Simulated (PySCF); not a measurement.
**Atomic calculation, with input and output: Sm**

- system: Sm, configuration 1s2 2s2 2p6 3s2 3p6 3d10 4s2 4p6 4d10 4f6 5s2 5p6 6s2, multiplicity 7.
- method: unrestricted PBE0, x2c-TZVPPall plus 1 even-tempered diffuse shell per l, spin-free X2C-1e, Gaussian nucleus (PySCF)

**Input file**
```python
from pyscf import gto, scf, dft, mp, cc
import basis_set_exchange as bse
mol = gto.M(atom="Sm 0 0 0", charge=0, spin=6, symmetry="D2h",
            basis=gto.basis.parse(bse.get_basis("x2c-TZVPPall", elements=["Sm"], fmt="nwchem", augment_diffuse=1)),
            nucmod="G")
mf = dft.UKS(mol, xc="PBE0").sfx2c1e()
mf.irrep_nelec = {'Ag': (10, 10), 'B1g': (2, 2), 'B2g': (2, 2), 'B3g': (2, 2), 'Au': (1, 0), 'B1u': (6, 4), 'B2u': (6, 4), 'B3u': (5, 4)}
mf.kernel()
```

The script is an equivalent of what the driver set up; the driver started from orbitals of its own, so the log can be shorter than this script's would be, and it computed the properties (radii, ⟨L²⟩, response) afterwards. It held the occupations shell by shell, which the script's counts by irreducible representation don't always enforce.

Hardware: 1 CPU thread, shared host.

**Output (extracts)**
```
damping factor = 0
level_shift factor = 0
DIIS = <class 'pyscf.scf.diis.CDIIS'>
diis_start_cycle = 1
diis_space = 10
diis_damp = 0
SCF conv_tol = 1e-09
SCF conv_tol_grad = None
number electrons alpha = 34  beta = 28
XC functionals = PBE0
    C. Adamo and V. Barone.,  J. Chem. Phys. 110, 6158 (1999)
    M. Ernzerhof and G. E. Scuseria.,  J. Chem. Phys. 110, 5029 (1999)
cycle= 1 E= -10426.2824063159  delta_E= -0.0246  |g|= 0.171  |ddm|= 0.506
cycle= 2 E= -10426.2785121784  delta_E= 0.00389  |g|= 0.247  |ddm|= 0.27
cycle= 3 E= -10426.285785309  delta_E= -0.00727  |g|= 0.0106  |ddm|= 0.142
cycle= 4 E= -10426.2857993346  delta_E= -1.4e-05  |g|= 0.00146  |ddm|= 0.0104
cycle= 5 E= -10426.2857997328  delta_E= -3.98e-07  |g|= 7.17e-05  |ddm|= 0.00282
cycle= 6 E= -10426.2857997619  delta_E= -2.91e-08  |g|= 3.99e-05  |ddm|= 0.00052
cycle= 7 E= -10426.28579978  delta_E= -1.81e-08  |g|= 2.54e-05  |ddm|= 0.000462
cycle= 8 E= -10426.2857997869  delta_E= -6.88e-09  |g|= 6.93e-06  |ddm|= 0.000422
cycle= 9 E= -10426.2857997871  delta_E= -2.27e-10  |g|= 8.27e-07  |ddm|= 9.26e-05
converged SCF energy = -10426.2857997871  <S^2> = 12.006056  2S+1 = 7.00173
```

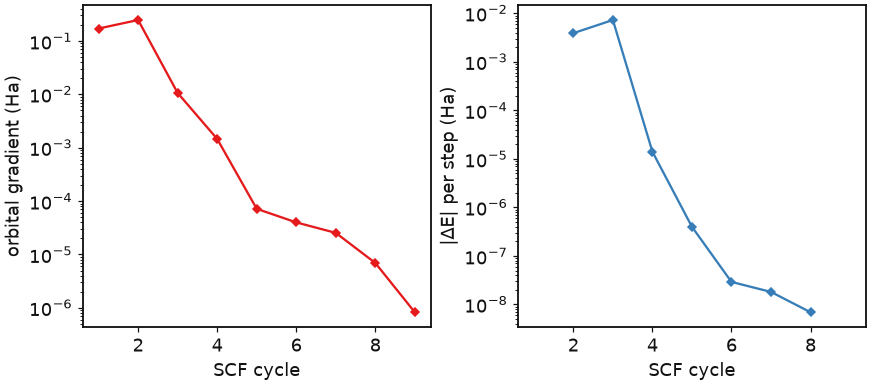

Figure 1. Convergence: orbital gradient and change of the energy from step to step (the smallest changes aren't drawn) against the SCF cycle. The residual falls almost steadily, with no more than small rises or pauses. It goes from 0.17 to 8.3×10⁻⁷ in 9 steps.

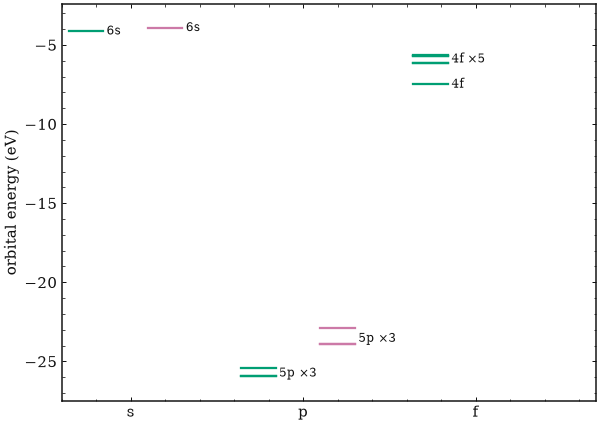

Figure 2. Orbital energies of the mean field, from the top down to −26.0 eV, by angular momentum, α spin at the left of each column and β at the right; ×n counts the orbitals under one label. The highest filled orbital is 6s β at −3.93 eV, the lowest empty one d α at −1.02 eV.

**Results in brief**

```
      quantity                   value
       outcome               converged
  total energy     −10426.2858 hartree
          ⟨S²⟩                  12.006
          ⟨L²⟩                   12.01
SCF iterations                       9
      CPU time  17 s (integrals apart)
```
